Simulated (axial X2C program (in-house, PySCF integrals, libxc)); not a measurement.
Relativistic diatomic calculation, with input and output: IrGa

IrGa, single determinant with M_S = 1 and |Λ| = 2. Computed at this level: HF, spin-free X2C-1e, Ir dyall-cv3z, Ga dyall-cv3z (cores contracted) (axial X2C program (in-house, PySCF integrals, libxc)).

**Key numbers**

- outcome: converged
- largest ⟨S²⟩ along the curve: 2.46
- hardware: 1 thread of AMD EPYC (Zen 4), 64 GiB of memory available, shared host
- wall time: 5.4 s

**Remarks**

Hartree–Fock lacks correlation, so it usually binds too weakly. ⟨S²⟩ reaches 2.46 where a pure state of this multiplicity has 2.00, so the determinant is spin-contaminated. Limits: 5 of the 10 points asked for were kept.

**Input**
```
{"zs": [77, 31], "q": 0, "bas": ["dyall-cv3z", "dyall-cv3z"], "levels": ["PBE0", "HF", "TPSSh"], "cc": true, "r0": 2.46, "thr": -1.0, "nmax": 90, "npts": 10, "nst": 2, "ntry": 6}
```

The line is the task of a batch: nuclear charges, charge, bases, the levels to run, a first guess of the distance and further settings. This report covers HF without spin-orbit coupling. The log is that of the reference distance 2.394 Å.

The run was one of a batch that the task file lists, launched with:
```bash
python <driver script> task.json out
```

**Log**
```
spin-free X2C-1e  HF
basis functions 286  fitting functions 1506  grid points 5804
iter        total energy     max residual
   1     -19766.368406743     1.22e+00
   2     -19766.425558133     1.93e-02
   3     -19766.428673852     2.36e-02
   4     -19766.432104214     3.79e-03
   5     -19766.433548385     3.21e-03
   6     -19766.434405222     2.97e-03
   7     -19766.436123081     1.98e-03
   8     -19766.437409235     1.68e-03
   9     -19766.438073517     1.10e-03
  10     -19766.438439719     7.85e-04
  11     -19766.438777184     3.59e-04
  12     -19766.438842514     2.02e-04
  13     -19766.438855861     9.40e-05
  14     -19766.438857590     5.05e-05
  15     -19766.438857961     2.92e-05
  16     -19766.438858215     1.91e-05
  17     -19766.438858276     1.11e-05
  18     -19766.438858296     6.26e-06
  19     -19766.438858302     3.28e-06
  20     -19766.438858303     9.88e-07
converged
one-electron -28219.12297829  Coulomb 8347.30577820  exact exchange -422.25156735  xc functional 0.00000000  nuclear repulsion 527.62990913
correlated 12  virtual 352  natural virtual 90  E(MP2) -0.339844659  MP2 remainder -0.022100530
iter   CCSD correlation   residual
   1     -0.302742711   1.81e-01
   2     -0.314293970   9.40e-02
   3     -0.320828253   5.53e-02
   4     -0.322441158   2.96e-02
   5     -0.323988610   1.64e-02
   6     -0.324346122   7.23e-03
   7     -0.324419513   4.82e-03
   8     -0.324530329   3.45e-03
   9     -0.324510928   2.19e-03
  10     -0.324555872   1.03e-03
  11     -0.324539388   5.39e-04
  12     -0.324544733   2.79e-04
  13     -0.324545209   1.32e-04
  14     -0.324544253   6.13e-05
  15     -0.324544481   2.47e-05
  16     -0.324544460   1.02e-05
  17     -0.324544386   5.55e-06
  18     -0.324544342   3.81e-06
  19     -0.324544251   2.48e-06
  20     -0.324544243   1.56e-06
(T) -0.019242969330544223  T1 0.0826  D1 0.2314  max T2 0.091
```

**The points of the curve**

```tsv
R (Å)	E (hartree)	dipole (D; origin at the first atom, positive when the second is positive)	highest filled (eV)	lowest empty (eV)
2.250	−19766.428025	−0.35	−6.89	0.28
2.322	−19766.434809	−0.14	−6.95	0.30
2.394	−19766.438858	0.08	−6.99	0.32
2.478	−19766.441043	0.36	−7.02	0.34
2.562	−19766.441272	0.66	−7.04	0.36
```

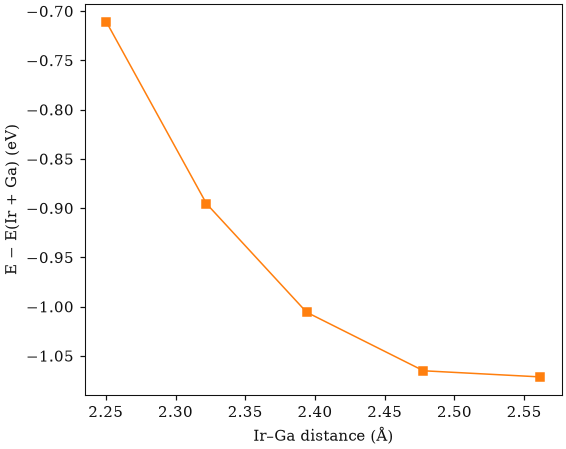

Figure 1. Energy at 5 bond lengths, for one set of occupations held fixed; the line joins the points. The lowest point is at 2.56 Å, the end of the range, so no minimum is bracketed. The lowest point lies 1.07 eV below Ir + Ga.

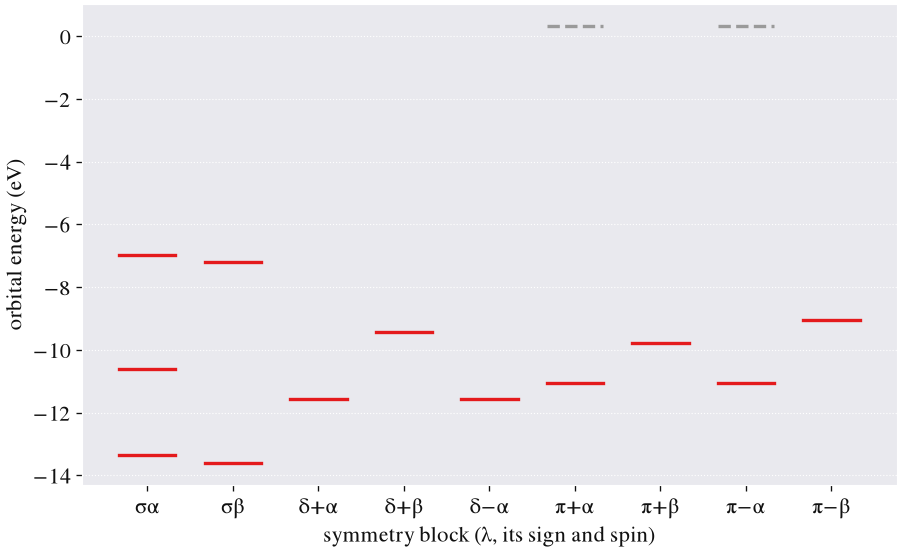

Figure 2. Orbital energies near the frontier at 2.39 Å, filled (solid) and empty (dashed); a label such as π−α means λ = −1 and α spin. The highest filled orbital (σα; 42 % Ir s, 25 % Ga p) lies at −6.99 eV, the lowest empty one (π−α; 55 % Ir p, 43 % Ga p) at 0.32 eV.
